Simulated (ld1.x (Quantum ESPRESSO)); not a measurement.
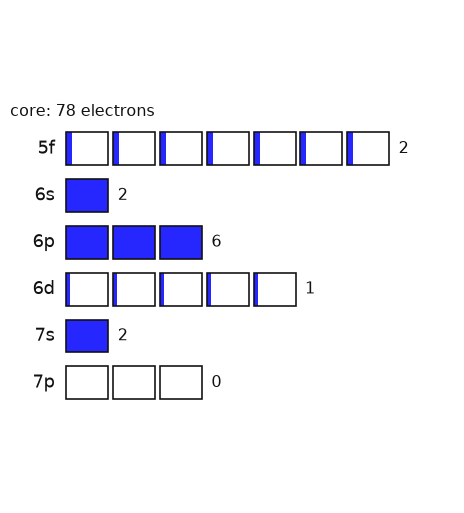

Fig. 1: The valence shells of the reference configuration: a box for each of the 2l + 1 orbitals, shaded by the share of the shell that is filled, with the electron count at the right.

## Pseudopotential generation, with input and output: Pa

Protactinium (Pa, Z = 91), core [Xe] 4f14 5d10, reference valence 5f2 6s2 6p6 6d1 7s2 7p0, valence charge 13. Level asked for: TM potential, PBE, scalar-relativistic, made with ld1.x (Quantum ESPRESSO) 7.5.

**The input**
```
 &input
   title='Pa', zed=91., rel=1, dft='PBE', iswitch=3,
   config='[Rn] 5f2 6d1 7s2 7p0',
   nld=4, rlderiv=3.30, eminld=-5.0, emaxld=5.0, deld=0.02
 /
 &inputp
   pseudotype=2, tm=.true., lloc=3,
   nlcc=.false.,
   file_pseudopw='Pa.UPF', file_wfcaegen='ae.wfc', file_wfcncgen='nc.wfc', file_beta='beta', file_chi='chi'
 /
4
6S  1  0   2.00   0.00  2.20  2.20  0.0
6P  2  1   6.00   0.00  1.80  1.80  0.0
6D  3  2   1.00   0.00  3.05  3.05  0.0
5F  4  3   2.00   0.00  1.15  1.15  0.0
 &test
   configts(1)='5f2 6s2 6p6 6d1 7s2 7p0'
 /
```

Hardware: 1 CPU thread, shared host.

Launched with:
```bash
ld1.x < Pa.in > Pa.out
```

**The program's output**
```
     Program LD1 v.7.5
     --------------------------- All-electron run ----------------------------

     Pa
     scalar relativistic calculation

     atomic number is 91.00
     dft =PBE   lsd =0 sic =0 latt =0  beta=0.20 tr2=1.0E-14
     Exchange-correlation= PBE
                           (   1   4   3   4   0   0   0)
     mesh =1291 r(mesh) = 100.90107 a.u. xmin = -7.00 dx = 0.01250
     1 Ry =  13.60569312 eV, c = 137.03599908

     n l     nl                  e(Ry)          e(Ha)          e(eV)
     1 0     1S 1( 2.00)     -8309.3682     -4154.6841   -113054.7136
     2 0     2S 1( 2.00)     -1547.1086      -773.5543    -21049.4855
     2 1     2P 1( 6.00)     -1289.2158      -644.6079    -17540.6744
     3 0     3S 1( 2.00)      -389.0937      -194.5469     -5293.8897
     3 1     3P 1( 6.00)      -317.3391      -158.6695     -4317.6178
     4 0     4S 1( 2.00)       -98.3996       -49.1998     -1338.7954
     4 1     4P 1( 6.00)       -74.9632       -37.4816     -1019.9258
     3 2     3D 1(10.00)      -254.2546      -127.1273     -3459.3097
     5 0     5S 1( 2.00)       -21.6565       -10.8282      -294.6516
     5 1     5P 1( 6.00)       -14.4733        -7.2367      -196.9195
     4 2     4D 1(10.00)       -51.0837       -25.5419      -695.0297
     6 0     6S 1( 2.00)        -3.3570        -1.6785       -45.6739
     5 2     5D 1(10.00)        -6.8434        -3.4217       -93.1086
     4 3     4F 1(14.00)       -25.6422       -12.8211      -348.8803
     6 1     6P 1( 6.00)        -1.6463        -0.8231       -22.3986
     5 3     5F 1( 2.00)        -0.1726        -0.0863        -2.3489
     6 2     6D 1( 1.00)        -0.1739        -0.0869        -2.3655
     7 0     7S 1( 2.00)        -0.3059        -0.1529        -4.1615
     7 1     7P 1( 0.00)        -0.0856        -0.0428        -1.1643

     final scf error:  9.7E-15 reached in  32 iterations

     Etot =  -54411.832581 Ry,  -27205.916291 Ha, -740310.696359 eV

     Ekin =   63787.026326 Ry,   31893.513163 Ha,  867866.705417 eV
     Encl = -137565.747270 Ry,  -68782.873635 Ha,-1871677.341586 eV
     Eh   =   20292.241777 Ry,   10146.120889 Ha,  276090.014398 eV
     Exc  =    -925.353414 Ry,    -462.676707 Ha,  -12590.074588 eV

     normalization and overlap integrals

     s(1S/1S) =  1.000000  <r> =   0.0139  <r2> =    0.0003  r(max) =   0.0082
     s(2S/2S) =  1.000000  <r> =   0.0582  <r2> =    0.0040  r(max) =   0.0492
     s(2P/2P) =  1.000000  <r> =   0.0541  <r2> =    0.0036  r(max) =   0.0419
     s(3S/3S) =  1.000000  <r> =   0.1502  <r2> =    0.0258  r(max) =   0.1390
     s(3P/3P) =  1.000000  <r> =   0.1543  <r2> =    0.0276  r(max) =   0.1407
     s(4S/4S) =  1.000000  <r> =   0.3258  <r2> =    0.1197  r(max) =   0.3093
     s(4P/4P) =  1.000000  <r> =   0.3506  <r2> =    0.1395  r(max) =   0.3293
     s(3D/3D) =  1.000000  <r> =   0.1403  <r2> =    0.0230  r(max) =   0.1152
     s(5S/5S) =  1.000000  <r> =   0.6818  <r2> =    0.5194  r(max) =   0.6467
     s(5P/5P) =  1.000000  <r> =   0.7680  <r2> =    0.6617  r(max) =   0.7147
     s(4D/4D) =  1.000000  <r> =   0.3642  <r2> =    0.1526  r(max) =   0.3334
     s(6S/6S) =  1.000000  <r> =   1.5090  <r2> =    2.5431  r(max) =   1.3863
     s(5D/5D) =  1.000000  <r> =   0.9066  <r2> =    0.9337  r(max) =   0.8201
     s(4F/4F) =  1.000000  <r> =   0.3622  <r2> =    0.1539  r(max) =   0.2906
     s(6P/6P) =  1.000000  <r> =   1.8638  <r2> =    3.9117  r(max) =   1.6514
     s(5F/5F) =  1.000000  <r> =   1.6147  <r2> =    3.3747  r(max) =   1.1070
     s(6D/6D) =  1.000000  <r> =   3.3389  <r2> =   13.3847  r(max) =   2.4636
     s(7S/7S) =  1.000000  <r> =   4.1363  <r2> =   19.3408  r(max) =   3.5400
     s(7P/7P) =  1.000000  <r> =   6.1627  <r2> =   43.6164  r(max) =   5.0236

     ------------------------ End of All-electron run ------------------------

     --------------------- Generating NC pseudopotential ---------------------

      Generating local pot.: lloc=3, matching radius rcloc =   1.1500

      Wfc   6S  rcut= 2.202  Using Troullier-Martins method

      Wfc   6P  rcut= 1.802  Using Troullier-Martins method

      Wfc   6D  rcut= 3.047  Using Troullier-Martins method

       Warning: n=2, l=0 expected 1 nodes, found 2
       Setting wfc to zero for this iteration
       (This warning will only be printed once per wavefunction)

     ------------------- End of pseudopotential generation -------------------

     --------------------------- All-electron run ----------------------------

     Pa
     scalar relativistic calculation

     atomic number is 91.00
     dft =PBE   lsd =0 sic =0 latt =0  beta=0.20 tr2=1.0E-14
     Exchange-correlation= PBE
                           (   1   4   3   4   0   0   0)
     mesh =1291 r(mesh) = 100.90107 a.u. xmin = -7.00 dx = 0.01250
     1 Ry =  13.60569312 eV, c = 137.03599908

     n l     nl                  e(Ry)          e(Ha)          e(eV)
     1 0     1S 1( 2.00)     -8309.3682     -4154.6841   -113054.7136
     2 0     2S 1( 2.00)     -1547.1086      -773.5543    -21049.4855
     2 1     2P 1( 6.00)     -1289.2158      -644.6079    -17540.6744
     3 0     3S 1( 2.00)      -389.0937      -194.5469     -5293.8897
     3 1     3P 1( 6.00)      -317.3391      -158.6695     -4317.6178
     4 0     4S 1( 2.00)       -98.3996       -49.1998     -1338.7954
     4 1     4P 1( 6.00)       -74.9632       -37.4816     -1019.9258
     3 2     3D 1(10.00)      -254.2546      -127.1273     -3459.3097
     5 0     5S 1( 2.00)       -21.6565       -10.8282      -294.6516
     5 1     5P 1( 6.00)       -14.4733        -7.2367      -196.9195
     4 2     4D 1(10.00)       -51.0837       -25.5419      -695.0297
     6 0     6S 1( 2.00)        -3.3570        -1.6785       -45.6739
     5 2     5D 1(10.00)        -6.8434        -3.4217       -93.1086
     4 3     4F 1(14.00)       -25.6422       -12.8211      -348.8803
     6 1     6P 1( 6.00)        -1.6463        -0.8231       -22.3986
     5 3     5F 1( 2.00)        -0.1726        -0.0863        -2.3489
     6 2     6D 1( 1.00)        -0.1739        -0.0869        -2.3655
     7 0     7S 1( 2.00)        -0.3059        -0.1529        -4.1615
     7 1     7P 1( 0.00)        -0.0856        -0.0428        -1.1643

     final scf error:  9.7E-15 reached in  32 iterations

     Etot =  -54411.832581 Ry,  -27205.916291 Ha, -740310.696359 eV

     Ekin =   63787.026326 Ry,   31893.513163 Ha,  867866.705417 eV
     Encl = -137565.747270 Ry,  -68782.873635 Ha,-1871677.341586 eV
     Eh   =   20292.241777 Ry,   10146.120889 Ha,  276090.014398 eV
     Exc  =    -925.353414 Ry,    -462.676707 Ha,  -12590.074588 eV

     normalization and overlap integrals

     s(1S/1S) =  1.000000  <r> =   0.0139  <r2> =    0.0003  r(max) =   0.0082
     s(2S/2S) =  1.000000  <r> =   0.0582  <r2> =    0.0040  r(max) =   0.0492
     s(2P/2P) =  1.000000  <r> =   0.0541  <r2> =    0.0036  r(max) =   0.0419
     s(3S/3S) =  1.000000  <r> =   0.1502  <r2> =    0.0258  r(max) =   0.1390
     s(3P/3P) =  1.000000  <r> =   0.1543  <r2> =    0.0276  r(max) =   0.1407
     s(4S/4S) =  1.000000  <r> =   0.3258  <r2> =    0.1197  r(max) =   0.3093
     s(4P/4P) =  1.000000  <r> =   0.3506  <r2> =    0.1395  r(max) =   0.3293
     s(3D/3D) =  1.000000  <r> =   0.1403  <r2> =    0.0230  r(max) =   0.1152
     s(5S/5S) =  1.000000  <r> =   0.6818  <r2> =    0.5194  r(max) =   0.6467
     s(5P/5P) =  1.000000  <r> =   0.7680  <r2> =    0.6617  r(max) =   0.7147
     s(4D/4D) =  1.000000  <r> =   0.3642  <r2> =    0.1526  r(max) =   0.3334
     s(6S/6S) =  1.000000  <r> =   1.5090  <r2> =    2.5431  r(max) =   1.3863
     s(5D/5D) =  1.000000  <r> =   0.9066  <r2> =    0.9337  r(max) =   0.8201
     s(4F/4F) =  1.000000  <r> =   0.3622  <r2> =    0.1539  r(max) =   0.2906
     s(6P/6P) =  1.000000  <r> =   1.8638  <r2> =    3.9117  r(max) =   1.6514
     s(5F/5F) =  1.000000  <r> =   1.6147  <r2> =    3.3747  r(max) =   1.1070
     s(6D/6D) =  1.000000  <r> =   3.3389  <r2> =   13.3847  r(max) =   2.4636
     s(7S/7S) =  1.000000  <r> =   4.1363  <r2> =   19.3408  r(max) =   3.5400
     s(7P/7P) =  1.000000  <r> =   6.1627  <r2> =   43.6164  r(max) =   5.0236

     ------------------------ End of All-electron run ------------------------

     Computing logarithmic derivative in   3.30491

       Warning: n=4, l=3 expected 0 nodes, found 1
       Setting wfc to zero for this iteration
       (This warning will only be printed once per wavefunction)

       Warning: n=1, l=0 expected 0 nodes, found 1
       Setting wfc to zero for this iteration
       (This warning will only be printed once per wavefunction)

       Warning: n=2, l=1 expected 0 nodes, found 2
       Setting wfc to zero for this iteration
       (This warning will only be printed once per wavefunction)

       Warning: n=3, l=2 expected 0 nodes, found 1
       Setting wfc to zero for this iteration
       (This warning will only be printed once per wavefunction)

     Message from routine run_pseudo:
     Warning: convergence not achieved

       Warning: n=3, l=1 expected 1 nodes, found 0
       Setting wfc to zero for this iteration
       (This warning will only be printed once per wavefunction)

     Computing logarithmic derivative in   3.30491
     Computing the partial wave expansion
     R is outside the sphere for l=    0 j= 0.00
     R is outside the sphere for l=    1 j= 0.00
     R is outside the sphere for l=    2 j= 0.00
       no projector for channel:   3

     ---------------------- Testing the pseudopotential ----------------------

     Pa
     scalar relativistic calculation

     atomic number is 91.00   valence charge is 13.00
     dft =PBE   lsd =0 sic =0 latt =0  beta=0.20 tr2=1.0E-14
     mesh =1291 r(mesh) = 100.90107 xmin = -7.00 dx = 0.01250

     n l     nl             e AE (Ry)        e PS (Ry)    De AE-PS (Ry)
     4 3     5F   1( 2.00)       -0.17264       -0.00000       -0.17264  !
     1 0     6S   1( 2.00)       -3.35697       -1.75934       -1.59763  !
     2 1     6P   1( 6.00)       -1.64627       -0.14873       -1.49754  !
     3 2     6D   1( 1.00)       -0.17386       -0.00000       -0.17386  !
     2 0     7S   1( 2.00)       -0.30586       -0.00000       -0.30586  !
     3 1     7P   1( 0.00)       -0.08557       -0.08557        0.00000

     eps = 6.5E-02  iter =201

     Etot =  -54411.832581 Ry,  -27205.916291 Ha, -740310.696359 eV
     Etotps =   -75.140536 Ry,     -37.570268 Ha,   -1022.339073 eV

     Ekin =      35.877940 Ry,      17.938970 Ha,     488.144240 eV
     Encl =    -196.239446 Ry,     -98.119723 Ha,   -2669.973686 eV
     Ehrt =      73.930711 Ry,      36.965355 Ha,    1005.878564 eV
     Ecxc =     -10.688350 Ry,      -5.344175 Ha,    -145.422404 eV
     Epseu=      21.978609 Ry,      10.989305 Ha,     299.034213 eV

     ---------------------- End of pseudopotential test ----------------------
```

**What the run reported**

| quantity | value |
| --- | --- |
| outcome | not converged |
| wall time | 3.9 s |

**Diagnosis**

The pseudo-atom did not reach self-consistency.
